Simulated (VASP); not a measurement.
# InAs(110): relaxation, ionisation energy and affinity, part 3 of 3

Where do the bulk band edges lie against the vacuum outside InAs(110)?

VASP 6.6.1; PBEsol; plane waves and PAW (In, As).

So far, gap on the k-mesh (eV): step 4 (surface relaxation) 0.324.

### Step 5. Potential and states of the slab

A static run writes the electrostatic potential without exchange and correlation (LVHAR), which is flat in the vacuum and gives the level to count from. The dipole correction cancels the field that unlike faces would set up across the vacuum.

Input file INCAR:

```
SYSTEM = InAs
PREC = Normal
ENCUT = 320
EDIFF = 1E-06
NELM = 120
ISMEAR = 0
SIGMA = 0.03
LREAL = Auto
ALGO = Fast
GGA = PS
NBANDS = 54
LORBIT = 11
LWAVE = .FALSE.
LCHARG = .TRUE.
KPAR = 2
LASPH = .TRUE.
IDIPOL = 3
LDIPOL = .TRUE.
DIPOL = 0.5 0.5 0.5
LVHAR = .TRUE.
LVACPOTAV = .TRUE.
NEDOS = 1500
```

Input file POSCAR:

```
InAs
1.0
    4.3336055564      0.0000000000      0.0000000000
    0.0000000000      6.1286437518      0.0000000000
    0.0000000000      0.0000000000     33.3344222255
In As
9 9
Direct
    0.0000000000      0.0614611093      0.2554425162
    0.5000000000      0.4849356107      0.3016281564
    0.0000000000      0.9901498041      0.3714270174
    0.5000000000      0.4879795860      0.4343408311
    0.0000000000      0.9912865126      0.5000000000
    0.5000000000      0.4879795860      0.5656591689
    0.0000000000      0.9901498041      0.6285729826
    0.5000000000      0.4849356107      0.6983718436
    0.0000000000      0.0614611093      0.7445574838
    0.0000000000      0.7352415096      0.3063559091
    0.5000000000      0.2691578837      0.2322130786
    0.0000000000      0.7375192338      0.4356289994
    0.5000000000      0.2423590024      0.3687922179
    0.0000000000      0.7375192338      0.5643710006
    0.5000000000      0.2411060083      0.5000000000
    0.0000000000      0.7352415096      0.6936440909
    0.5000000000      0.2423590024      0.6312077821
    0.5000000000      0.2691578837      0.7677869214
```

Input file KPOINTS:

```
Automatic mesh
0
Gamma
6 4 1
0 0 0
```

Input file KPOINTS_OPT:

```
Line mode
14
Line-mode
Reciprocal
  0.00000000   0.00000000   0.00000000 GAMMA
  0.50000000   0.00000000   0.00000000 X

  0.50000000   0.00000000   0.00000000 X
  0.50000000   0.50000000   0.00000000 S

  0.50000000   0.50000000   0.00000000 S
  0.00000000   0.50000000   0.00000000 Y

  0.00000000   0.50000000   0.00000000 Y
  0.00000000   0.00000000   0.00000000 GAMMA

  0.00000000   0.00000000   0.00000000 GAMMA
  0.50000000   0.50000000   0.00000000 S
```

The projector-augmented-wave data sets are In and As (PBE family, release 64).

The run is started by

```console
$ mpirun -np 4 vasp_std
```

The log of the run:

```text
[banner, memory and clock lines left out]
running    4 mpi-ranks, on    1 nodes
 distrk:  each k-point on    2 cores,    2 groups
 distr:  one band on    1 cores,    2 groups

 POSCAR found type information on POSCAR InAs
 POSCAR found :  2 types and      18 ions
 [... a notice as in an earlier step ...]

 LDA part: xc-table for (Slater+PW92), standard interpolation
 POSCAR, INCAR and KPOINTS ok, starting setup
 FFT: planning ... GRIDC
 FFT: planning ... GRID_SOFT
 FFT: planning ... GRID
 WAVECAR not read
 entering main loop
       N       E                     dE             d eps       ncg     rms          rms(c)
DAV:   1     0.301696881677E+03    0.30170E+03   -0.17486E+04  1320   0.667E+02
DAV:   2    -0.371541267466E+02   -0.33885E+03   -0.32751E+03  1720   0.141E+02
DAV:   3    -0.753644935726E+02   -0.38210E+02   -0.37770E+02  1578   0.500E+01
DAV:   4    -0.769932053127E+02   -0.16287E+01   -0.16228E+01  1656   0.118E+01
DAV:   5    -0.770512677250E+02   -0.58062E-01   -0.58040E-01  1680   0.215E+00    0.135E+01
RMM:   6    -0.746600170192E+02    0.23913E+01   -0.27702E+00  1319   0.340E+00    0.754E+00
RMM:   7    -0.742234723133E+02    0.43654E+00   -0.36373E+00  1437   0.374E+00    0.159E+00
RMM:   8    -0.741488797240E+02    0.74593E-01   -0.49805E-01  1392   0.194E+00    0.348E-01
RMM:   9    -0.741471185400E+02    0.17612E-02   -0.39519E-02  1677   0.647E-01    0.330E-01
RMM:  10    -0.741473510358E+02   -0.23250E-03   -0.92946E-03  1786   0.268E-01    0.309E-01
RMM:  11    -0.741504903296E+02   -0.31393E-02   -0.49255E-03  1499   0.179E-01    0.403E-01
RMM:  12    -0.741485332733E+02    0.19571E-02   -0.35776E-03  1594   0.136E-01    0.136E-01
RMM:  13    -0.741489722466E+02   -0.43897E-03   -0.19528E-03  1627   0.914E-02    0.464E-02
RMM:  14    -0.741492037453E+02   -0.23150E-03   -0.34256E-04  1539   0.471E-02    0.530E-02
RMM:  15    -0.741493113199E+02   -0.10757E-03   -0.94617E-05  1652   0.236E-02    0.457E-02
RMM:  16    -0.741493827695E+02   -0.71450E-04   -0.59841E-05  1540   0.192E-02    0.433E-03
RMM:  17    -0.741494249216E+02   -0.42152E-04   -0.10768E-05  1506   0.857E-03    0.304E-03
RMM:  18    -0.741494499776E+02   -0.25056E-04   -0.63854E-06  1342   0.529E-03    0.209E-03
RMM:  19    -0.741494621702E+02   -0.12193E-04   -0.30109E-06  1284   0.308E-03    0.478E-03
RMM:  20    -0.741494752271E+02   -0.13057E-04   -0.11067E-06  1192   0.194E-03    0.232E-03
RMM:  21    -0.741494864251E+02   -0.11198E-04   -0.64386E-07  1104   0.157E-03    0.248E-03
RMM:  22    -0.741494931021E+02   -0.66770E-05   -0.17251E-07   708   0.882E-04    0.400E-04
RMM:  23    -0.741494978499E+02   -0.47478E-05   -0.21641E-07   789   0.987E-04    0.163E-04
RMM:  24    -0.741494987980E+02   -0.94808E-06   -0.40553E-08   530   0.706E-04
|                                                                             |
|           W    W    AA    RRRRR   N    N  II  N    N   GGGG   !!!           |
|           W    W   A  A   R    R  NN   N  II  NN   N  G    G  !!!           |
|           W    W  A    A  R    R  N N  N  II  N N  N  G       !!!           |
|           W WW W  AAAAAA  RRRRR   N  N N  II  N  N N  G  GGG   !            |
|           WW  WW  A    A  R   R   N   NN  II  N   NN  G    G                |
|           W    W  A    A  R    R  N    N  II  N    N   GGGG   !!!           |
|                                                                             |
|     Did not find any points to average over, which means that no vacuum     |
|     field-free region was found. Please increase the size of  your cell     |
|     in the dimension of the dipole correction to obtain accurate            |
|     workfunction values.                                                    |
|                                                                             |

   1 F= -.74149499E+02 E0= -.74149499E+02  d E =-.136670E-11
 Start KPOINTS_OPT (optional k-point list driver)
k-point batch [1-12\70]
       N       E                     dE             ncg
DAV:   1     0.171386436252E+03   -0.60856E+04     1296
DAV:   2    -0.380052976107E+04   -0.39719E+04     1722
DAV:   3    -0.426253017342E+04   -0.46200E+03     1578
DAV:   4    -0.428189992269E+04   -0.19370E+02     1680
DAV:   5    -0.428252241469E+04   -0.62249E+00     1682
DAV:   6    -0.428254561800E+04   -0.23203E-01     1760
DAV:   7    -0.428254657200E+04   -0.95400E-03     1682
DAV:   8    -0.428254661690E+04   -0.44895E-04     1674
DAV:   9    -0.428254661909E+04   -0.21881E-05     1410
DAV:  10    -0.428254661923E+04   -0.14794E-06     1058
[...]
k-point batch [61-70\70]
       N       E                     dE             ncg
DAV:   1     0.224327205515E+03   -0.11018E+05     1080
DAV:   2    -0.302912701797E+04   -0.32535E+04     1458
DAV:   3    -0.338826903985E+04   -0.35914E+03     1314
DAV:   4    -0.340246143264E+04   -0.14192E+02     1432
DAV:   5    -0.340294199332E+04   -0.48056E+00     1376
DAV:   6    -0.340296382861E+04   -0.21835E-01     1456
DAV:   7    -0.340296490750E+04   -0.10789E-02     1384
DAV:   8    -0.340296496712E+04   -0.59618E-04     1440
DAV:   9    -0.340296497038E+04   -0.32624E-05     1248
DAV:  10    -0.340296497055E+04   -0.16537E-06      952
```

Run time: 2.4 min. Hardware: 4 MPI ranks of Intel Xeon Platinum 8488C (Sapphire Rapids), shared host; peak memory 1.4 GiB; 9.5 min of CPU time.

Parts of OUTCAR (step 5):

```text
   NELECT =      72.0000    total number of electrons

 dipolmoment           0.000000      0.000000     -0.000000 electrons x Angstroem

 E-fermi :  -0.2276

 k-point     1 :       0.0000    0.0000    0.0000
  band No.  band energies     occupation
    ...
     32      -0.6364      2.00000
     33      -0.6288      2.00000
     34      -0.5616      2.00000
     35      -0.4504      2.00000
     36      -0.3620      2.00000
     37      -0.0376      0.00000
     38       0.7163      0.00000
     39       1.1598      0.00000
     40       1.2287      0.00000
     41       1.3581      0.00000
    ...

  Total       -2.5233086     -1.4218563     -0.3534207      0.0000000      0.0000000      0.0000000
  in kB       -4.5664032     -2.5731174     -0.6395815      0.0000000      0.0000000      0.0000000
  external PRESSURE =      -2.5930341 kB  Pullay stress =       0.0000000 kB

 POSITION                                       TOTAL-FORCE (eV/Angst)
 -----------------------------------------------------------------------------------
      0.00000      0.37667      8.51503        -0.000000     -0.009852      0.006812
      2.16680      2.97200     10.05460         0.000000     -0.007606      0.026957
      0.00000      6.06828     12.38131         0.000000      0.000904     -0.007373
      2.16680      2.99065     14.47850         0.000000      0.002161     -0.004972
      0.00000      6.07524     16.66721         0.000000     -0.013678      0.000000
      2.16680      2.99065     18.85592         0.000000      0.002161      0.004972
      0.00000      6.06828     20.95312         0.000000      0.000904      0.007373
      2.16680      2.97200     23.27982         0.000000     -0.007606     -0.026957
      0.00000      0.37667     24.81939        -0.000000     -0.009852     -0.006812
      0.00000      4.50603     10.21220         0.000000      0.011465      0.001825
      2.16680      1.64957      7.74069        -0.000000      0.002415     -0.005651
      0.00000      4.51999     14.52144        -0.000000      0.017888     -0.003916
      2.16680      1.48533     12.29348         0.000000     -0.010800     -0.011170
      0.00000      4.51999     18.81298        -0.000000      0.017888      0.003916
      2.16680      1.47765     16.66721         0.000000      0.000526      0.000000
      0.00000      4.50603     23.12223         0.000000      0.011465     -0.001825
      2.16680      1.48533     21.04095         0.000000     -0.010800      0.011170
      2.16680      1.64957     25.59373        -0.000000      0.002415      0.005651
 -----------------------------------------------------------------------------------
    total drift:                                0.000000     -0.018022     -0.000005

  FREE ENERGIE OF THE ION-ELECTRON SYSTEM (eV)
  ---------------------------------------------------
  free  energy   TOTEN  =       -74.1494987980 eV

  energy  without entropy=      -74.1494987980  energy(sigma->0) =      -74.14949880

 vacuum level on the upper side and lower side of the slab         4.508         4.508

[... 8 parts as in an earlier step ...]

[... 9 further parts left out ...]
```

Numbers from this step:

```yaml
electronic_steps: 24
fermi_energy: -0.2276 eV
least_gap_on_mesh_and_path: 0.3244 eV
least_direct_gap_on_mesh_and_path: 0.3244 eV
vacuum_levels: 4.508, 4.508 eV
ionisation_potentials_of_the_upper_and_lower_face: 4.87, 4.87 eV
electron_affinities_of_the_upper_and_lower_face: 4.546, 4.546 eV
```

Electronic bands along the path, in eV, zero at the valence-band top; v1 is the highest filled band, c1 the lowest empty one:

| point | v4 | v3 | v2 | v1 | c1 | c2 | c3 | c4 |
| --- | --- | --- | --- | --- | --- | --- | --- | --- |
| Γ | -0.27 | -0.20 | -0.09 | 0.00 | 0.32 | 1.08 | 1.52 | 1.59 |
| X | -1.43 | -1.15 | -1.04 | -0.88 | 0.95 | 1.02 | 1.87 | 1.93 |
| S | -1.12 | -1.01 | -0.76 | -0.72 | 0.89 | 1.35 | 1.42 | 2.25 |
| Y | -0.89 | -0.86 | -0.78 | -0.75 | 0.93 | 1.04 | 1.27 | 1.41 |
| Γ | -0.27 | -0.20 | -0.09 | 0.00 | 0.32 | 1.08 | 1.52 | 1.59 |
| S | -1.12 | -1.01 | -0.76 | -0.72 | 0.89 | 1.35 | 1.42 | 2.25 |

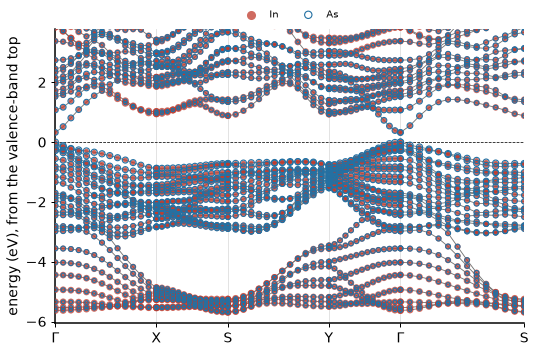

Electronic bands along the path; dots are coloured as in the legend, and their area grows with the weight.

The planar average of the electrostatic potential oscillates, so the rows of the table below give means over windows of 2.22 Å about each position, cut where the curve ends. Its maxima inside the range that stand out by 2 % of the span (Å: eV): 9.0: -1.95, 11.2: 0.956, 13.4: 0.357, 15.6: 0.583, 17.8: 0.583, 19.9: 0.357, 22.1: 0.956, 24.3: -1.95. Its minima: 8.1: -4.51, 10.0: -6.07, 12.3: -5.70, 14.4: -5.76, 16.7: -5.73, 18.9: -5.76, 21.0: -5.70, 23.3: -6.07, 25.2: -4.51.

Zero at the Fermi level. Planar average of the electrostatic potential against height; means over each step:

```
height (Å)  planar average of the electrostatic potential (eV)
      1.11                                                4.74
      3.33                                                4.73
      5.55                                                4.57
      7.77                                               -1.56
      9.99                                               -3.69
     12.21                                               -2.77
     14.43                                               -2.90
     16.65                                               -2.84
     18.87                                               -2.89
     21.09                                               -2.78
     23.31                                               -3.65
     25.53                                               -1.65
     27.75                                                4.55
     29.97                                                4.73
     32.19                                                4.74
```

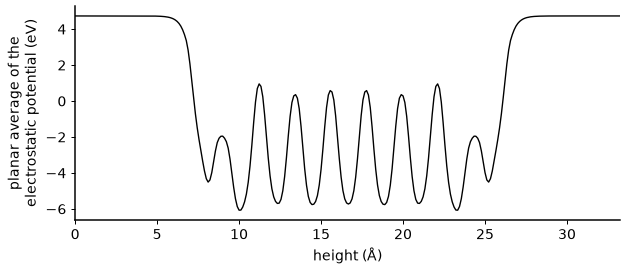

Planar average of the electrostatic potential, plotted against height.

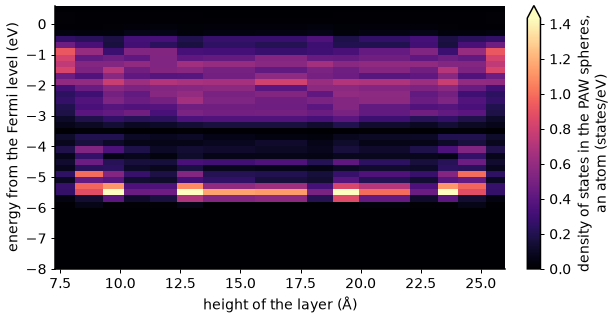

Density of states in the PAW spheres, an atom over height of the layer and energy from the Fermi level.

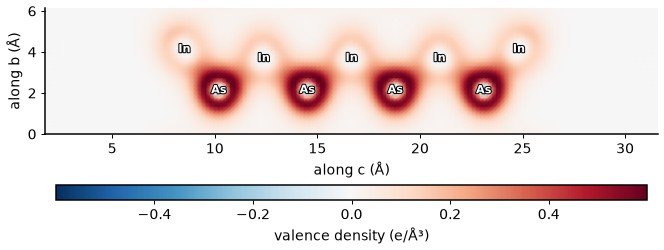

Valence density in the cb plane at fractional x = 0.000, with atoms of In and As within 0.2 Å of it. It is the smooth field of the valence electrons, not physical close to the nuclei. The map starts off the cell's origin, so that atoms lie inside it. The far vacuum is left out of the map.

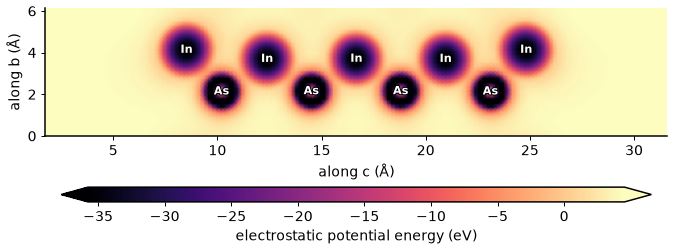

Electrostatic potential energy in the cb plane at fractional x = 0.000, with atoms of In and As within 0.2 Å of it. With pseudopotentials it is smooth inside the atoms' cores, unlike the true potential. The map starts off the cell's origin, so that atoms lie inside it. The far vacuum is left out of the map.

The map of layer states is cut here 0.5 eV above the Fermi level, so it leaves out the states above that.

The vacuum level lies 4.87 eV above the highest filled level at the upper face; both faces agree, as the slab has next to no dipole.

The program found no field-free point at its default tolerance, but its printed level agrees with the flat part of the planar average.

### Step 6. Lining up bulk and slab

This step: band edges against the vacuum, PBEsol; plane waves and PAW (VASP 6.6.1).

No new run; the numbers come from the runs before.

Numbers from this step:

```
ionisation energy       : 4.840 eV
offset spread           : 0.01260 eV
bulk gap                : 0 eV
slab gap                : 0.3244 eV
buckling                : 0.7743 Å
tilt                    : 31.31 degree
surface energy, relaxed : 0.5523 J/m²
```

The averaged core potentials of the four middle atoms lie -3.170 eV from those of the bulk run. The Fermi level of the gapless bulk (2.837 eV), moved by that offset, is taken from the upper vacuum level (4.508 eV).

### Step 7. Summary of results

| Property | Result |
| --- | --- |
| ionisation energy | 4.84 eV |
| buckling | 0.774 Å |
| surface energy, relaxed | 0.552 J/m² |

In words: The bulk Fermi level lies 4.84 eV below the vacuum of InAs(110); the bulk gap is closed at this level, so no affinity is given. The top layer buckles by 0.77 Å, a tilt of 31°, with As outermost, as the anion takes the dangling-bond electrons and the cation flattens towards sp². The surface costs 0.55 J/m². The offsets of the four middle atoms spread by 0.01 eV; a shift common to all four would not show in it. One thickness was run. Semilocal band edges put the valence top too high and the gap too small. Spin-orbit coupling, left out here, would raise the valence top further.

[Lines on the potential files, build, host, timing and source positions are cut from VASP's logs without a mark.]

[Logs are printed without paths, hosts, clocks, repeated set-up lines and the standing remarks that a program may print on its own settings, such as how far it seeks lower states.]

[Hosts, paths, dates, database ids (printed as entryN), source tags and the programs' standing remarks are cut or masked in the printed files.]

[Runs that stopped without an error message from VASP are left out.]

[In band tables of VASP the shares of atoms and orbitals are scaled to a sum of 1 inside the atoms' spheres.]
